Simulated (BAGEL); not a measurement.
**HF/3-21G (density fitting with cc-pvqz-jkfit) run of C4H7N (butyronitrile)**

What is the vertical singlet–triplet gap of C4H7N (butyronitrile) at HF/3-21G (density fitting with cc-pvqz-jkfit)? 

Program for the calculation: BAGEL 1.2.2.

8 further runs of the same task are left out: 6 that didn't finish, 2 set aside as unsound or not needed. Runs told in other sessions of the task aren't counted.

### Step 1. The structure to begin with

The species is C4H7N (12 atoms), meant as a singlet with charge 0. SMILES: `CCCC#N`. The shape is that of a PBE0-D4/def2-TZVP optimisation. This is one conformer, not always the lowest.

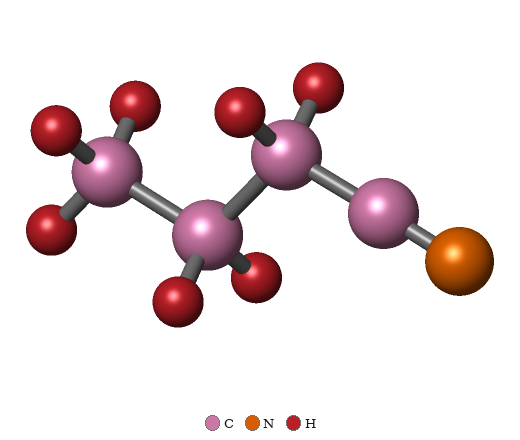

The structure, seen from a chosen angle (carbon pink, nitrogen orange, hydrogen red).

### Step 2. A single-point energy at HF/3-21G (density fitting with cc-pvqz-jkfit)

The input, input.json:

```json
{ "bagel": [

{
  "title": "molecule",
  "basis": "3-21g",
  "df_basis": "cc-pvqz-jkfit",
  "angstrom": "true",
  "geometry": [
    { "atom": "C", "xyz": [      -1.400080,      -0.765820,       0.178720 ] },
    { "atom": "C", "xyz": [       0.028630,      -0.532330,      -0.275300 ] },
    { "atom": "C", "xyz": [       0.551920,       0.826760,       0.190420 ] },
    { "atom": "C", "xyz": [       1.919870,       1.074960,      -0.233460 ] },
    { "atom": "N", "xyz": [       3.002080,       1.250530,      -0.579360 ] },
    { "atom": "H", "xyz": [      -1.763120,      -1.738010,      -0.159170 ] },
    { "atom": "H", "xyz": [      -2.073700,      -0.002710,      -0.220530 ] },
    { "atom": "H", "xyz": [      -1.479590,      -0.742180,       1.268960 ] },
    { "atom": "H", "xyz": [       0.684200,      -1.316720,       0.112070 ] },
    { "atom": "H", "xyz": [       0.094770,      -0.583450,      -1.365290 ] },
    { "atom": "H", "xyz": [      -0.078660,       1.632230,      -0.199210 ] },
    { "atom": "H", "xyz": [       0.513680,       0.896740,       1.282160 ] }
  ]
},

{ "title": "hf" },

{ "title": "print", "file": "orbitals.molden", "orbitals": "true" }

]}
```

On the command line:

```sh
$ BAGEL_NUM_THREADS=1 BAGEL input.json > input.out
```

The log of the run:

```text
* using 1 threads per process

  ===============================================================
  ===============================================================

  *** Geometry ***

  { "atom" : "C", "xyz" : [     -2.645768,     -1.447190,      0.337732 ] },
  { "atom" : "C", "xyz" : [      0.054103,     -1.005958,     -0.520242 ] },
  { "atom" : "C", "xyz" : [      1.042978,      1.562350,      0.359842 ] },
  { "atom" : "C", "xyz" : [      3.628028,      2.031380,     -0.441175 ] },
  { "atom" : "N", "xyz" : [      5.673109,      2.363159,     -1.094832 ] },
  { "atom" : "H", "xyz" : [     -3.331814,     -3.284363,     -0.300788 ] },
  { "atom" : "H", "xyz" : [     -3.918725,     -0.005121,     -0.416741 ] },
  { "atom" : "H", "xyz" : [     -2.796020,     -1.402517,      2.397987 ] },
  { "atom" : "H", "xyz" : [      1.292951,     -2.488240,      0.211782 ] },
  { "atom" : "H", "xyz" : [      0.179089,     -1.102561,     -2.580024 ] },
  { "atom" : "H", "xyz" : [     -0.148646,      3.084468,     -0.376452 ] },
  { "atom" : "H", "xyz" : [      0.970715,      1.694593,      2.422931 ] },

  Number of auxiliary basis functions:      887

  Since a DF basis is specified, we compute 2- and 3-index integrals:
    o Being stored without compression. Storage requirement is 0.025 GB

  Number of basis functions:       59
  Number of electrons      :       38

    * METHOD: MOLECULE                             0.91

  *** RHF ***

  === Nuclear Repulsion ===
   154.8308285972

      * DIIS with orbital gradients will be used.

  === RHF iteration (3-21g) ===
      0       -208.67054080          0.02307578           0.11
      1       -208.74824376          0.01871014           0.10
      2       -208.82691061          0.00266848           0.11
      3       -208.82969681          0.00069375           0.11
      4       -208.82989233          0.00016055           0.11
      5       -208.82990989          0.00004663           0.11
      6       -208.82991100          0.00001253           0.11
      7       -208.82991109          0.00000272           0.11
      8       -208.82991109          0.00000133           0.11
      9       -208.82991109          0.00000067           0.11
     10       -208.82991109          0.00000033           0.11
     11       -208.82991109          0.00000016           0.11
     12       -208.82991109          0.00000003           0.11
     13       -208.82991109          0.00000001           0.11
     14       -208.82991109          0.00000000           0.11
    * SCF iteration converged.

    * Permanent dipole moment:
           (    1.510522,     0.370522,    -0.420190) a.u.

    * METHOD: HF                                   1.85

    * METHOD: PRINT                                0.01

  ===============================================================
```

Wall time 2.9 s (1 thread of Arm Neoverse V2, shared host); peak memory 0.13 GiB.

### Step 3. The triplet, same level

The input, calc.json:

```json
{ "bagel" : [

{
  "title" : "molecule",
  "basis" : "3-21g",
  "df_basis" : "cc-pvqz-jkfit",
  "angstrom" : true,
  "geometry" : [
    { "atom" : "C", "xyz" : [   -1.400080,   -0.765820,    0.178720 ] },
    { "atom" : "C", "xyz" : [    0.028630,   -0.532330,   -0.275300 ] },
    { "atom" : "C", "xyz" : [    0.551920,    0.826760,    0.190420 ] },
    { "atom" : "C", "xyz" : [    1.919870,    1.074960,   -0.233460 ] },
    { "atom" : "N", "xyz" : [    3.002080,    1.250530,   -0.579360 ] },
    { "atom" : "H", "xyz" : [   -1.763120,   -1.738010,   -0.159170 ] },
    { "atom" : "H", "xyz" : [   -2.073700,   -0.002710,   -0.220530 ] },
    { "atom" : "H", "xyz" : [   -1.479590,   -0.742180,    1.268960 ] },
    { "atom" : "H", "xyz" : [    0.684200,   -1.316720,    0.112070 ] },
    { "atom" : "H", "xyz" : [    0.094770,   -0.583450,   -1.365290 ] },
    { "atom" : "H", "xyz" : [   -0.078660,    1.632230,   -0.199210 ] },
    { "atom" : "H", "xyz" : [    0.513680,    0.896740,    1.282160 ] }
  ]
},
{
  "title" : "uhf",
  "nopen" : 2
},
{
  "title" : "print",
  "file" : "orbitals.molden",
  "orbitals" : true
}

]}
```

On the command line:

```sh
$ BAGEL_NUM_THREADS=1 BAGEL calc.json > calc.out
```

The log of the run:

```text
* using 1 threads per process

  ===============================================================
  ===============================================================

  *** Geometry ***

  { "atom" : "C", "xyz" : [     -2.645768,     -1.447190,      0.337732 ] },
  { "atom" : "C", "xyz" : [      0.054103,     -1.005958,     -0.520242 ] },
  { "atom" : "C", "xyz" : [      1.042978,      1.562350,      0.359842 ] },
  { "atom" : "C", "xyz" : [      3.628028,      2.031380,     -0.441175 ] },
  { "atom" : "N", "xyz" : [      5.673109,      2.363159,     -1.094832 ] },
  { "atom" : "H", "xyz" : [     -3.331814,     -3.284363,     -0.300788 ] },
  { "atom" : "H", "xyz" : [     -3.918725,     -0.005121,     -0.416741 ] },
  { "atom" : "H", "xyz" : [     -2.796020,     -1.402517,      2.397987 ] },
  { "atom" : "H", "xyz" : [      1.292951,     -2.488240,      0.211782 ] },
  { "atom" : "H", "xyz" : [      0.179089,     -1.102561,     -2.580024 ] },
  { "atom" : "H", "xyz" : [     -0.148646,      3.084468,     -0.376452 ] },
  { "atom" : "H", "xyz" : [      0.970715,      1.694593,      2.422931 ] },

  Number of auxiliary basis functions:      887

  Since a DF basis is specified, we compute 2- and 3-index integrals:
    o Being stored without compression. Storage requirement is 0.025 GB

  Number of basis functions:       59
  Number of electrons      :       38

    * METHOD: MOLECULE                             0.79

  *** Open-shell HF ***

  === Nuclear Repulsion ===
   154.8308285972

      * DIIS with orbital gradients will be used.

  === UHF iteration (3-21g) ===
      0       -208.18675534          0.04709918           0.20
      1       -208.33254088          0.04101532           0.20
      2       -208.46490652          0.03048420           0.20
      3       -208.55938116          0.00488958           0.20
      4       -208.57256125          0.00205858           0.20
      5       -208.57492288          0.00072655           0.20
      6       -208.57518378          0.00020433           0.20
      7       -208.57522055          0.00007679           0.20
      8       -208.57522721          0.00004931           0.21
      9       -208.57522987          0.00003298           0.21
     10       -208.57523156          0.00002404           0.21
     11       -208.57523228          0.00002452           0.21
     12       -208.57523220          0.00002405           0.19
     13       -208.57523136          0.00001699           0.19
     14       -208.57523106          0.00000804           0.19
     15       -208.57523107          0.00000362           0.19
     16       -208.57523109          0.00000197           0.19
     17       -208.57523110          0.00000089           0.19
     18       -208.57523110          0.00000054           0.20
     19       -208.57523110          0.00000049           0.20
     20       -208.57523110          0.00000048           0.20
     21       -208.57523110          0.00000049           0.21
     22       -208.57523110          0.00000048           0.21
     23       -208.57523110          0.00000047           0.20
     24       -208.57523110          0.00000045           0.21
     25       -208.57523110          0.00000043           0.20
     26       -208.57523110          0.00000035           0.20
     27       -208.57523110          0.00000020           0.20
     28       -208.57523110          0.00000016           0.20
     29       -208.57523110          0.00000015           0.20
     30       -208.57523110          0.00000016           0.21
     31       -208.57523110          0.00000015           0.21
     32       -208.57523110          0.00000011           0.21
     33       -208.57523110          0.00000009           0.21
     34       -208.57523110          0.00000008           0.21
     35       -208.57523110          0.00000008           0.20
     36       -208.57523110          0.00000008           0.19
     37       -208.57523110          0.00000008           0.19
     38       -208.57523110          0.00000007           0.18
     39       -208.57523110          0.00000007           0.18
     40       -208.57523110          0.00000006           0.18
     41       -208.57523110          0.00000006           0.18
     42       -208.57523110          0.00000006           0.19
     43       -208.57523110          0.00000006           0.21
     44       -208.57523110          0.00000006           0.18
     45       -208.57523110          0.00000006           0.18
     46       -208.57523110          0.00000005           0.19
     47       -208.57523110          0.00000004           0.19
     48       -208.57523110          0.00000002           0.19
     49       -208.57523110          0.00000001           0.19
     50       -208.57523110          0.00000001           0.20
     51       -208.57523110          0.00000001           0.20
     52       -208.57523110          0.00000001           0.19
     53       -208.57523110          0.00000001           0.20
    * SCF iteration converged.

    * S^2 (UHF) is 2.0159

    * Permanent dipole moment:
           (    1.183682,     0.217677,    -0.365580) a.u.

    * METHOD: UHF                                 10.92

    * METHOD: PRINT                                0.01

  ===============================================================
```

Wall time 12 s (1 thread of Arm Neoverse V2, shared host); peak memory 0.13 GiB.

### Step 4. Outcome

Level: HF/3-21G (density fitting with cc-pvqz-jkfit).

```
                                        quantity          value
                           singlet: total energy  -208.82991 Eh
                          singlet: dipole moment         4.09 D
                            singlet: HOMO energy      -12.25 eV
                            singlet: LUMO energy        5.75 eV
                          singlet: HOMO–LUMO gap       18.00 eV
                           triplet: total energy  -208.57523 Eh
                          triplet: dipole moment         3.20 D
                                   triplet: ⟨S²⟩          2.016
vertical energy of the triplet above the singlet       6.930 eV
```

**Reading.** At this shape the triplet lies 6.93 eV (160 kcal/mol) above the singlet.
